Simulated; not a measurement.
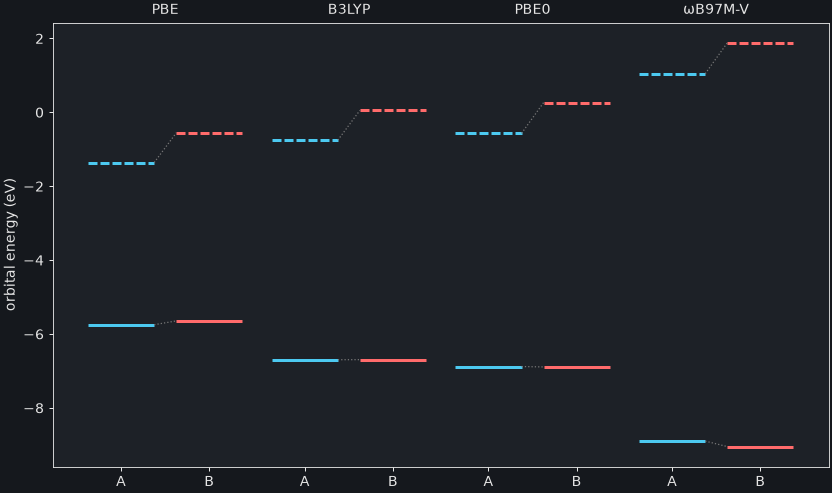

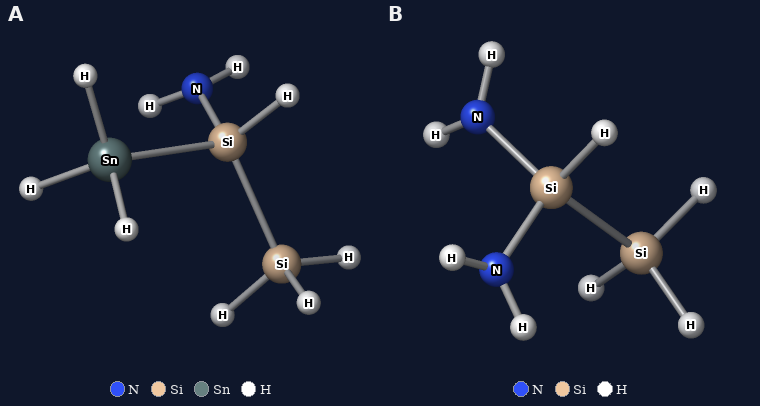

One change: A, SnSi₂NH₉ (SMILES N[Si@H]([SiH3])[SnH3]), becomes B, Si₂N₂H₈ (SMILES N[SiH](N)[SiH3]). SnH₃ on Si is replaced by NH₂. HOMO (solid) and LUMO (dashed) computed in def2-TZVPP at PBE0-D4/def2-TZVP geometries, both minima by their frequencies, gas phase. Empty levels above zero depend strongly on the basis.

### What does the change do to HOMO and LUMO?

PBE: the HOMO rises by 0.10 eV, the LUMO rises by 0.80 eV, and the separation goes from 4.39 to 5.09 eV. B3LYP: the HOMO hardly moves, the LUMO rises by 0.81 eV, and the separation goes from 5.94 to 6.75 eV. PBE0: the HOMO hardly moves, the LUMO rises by 0.83 eV, and the separation goes from 6.31 to 7.15 eV. ωB97M-V: the HOMO falls by 0.15 eV, the LUMO rises by 0.83 eV, and the separation goes from 9.94 to 10.93 eV.

### Do the functionals agree on the effect?

Not on every direction; the HOMO shift lies between −0.15 and 0.10 eV and the LUMO shift between 0.80 and 0.83 eV, while the separations themselves differ by up to 5.8 eV between functionals.

Known limits of this run: core potentials past krypton; spin-orbit coupling is left out, and with Sn it can shift these values.
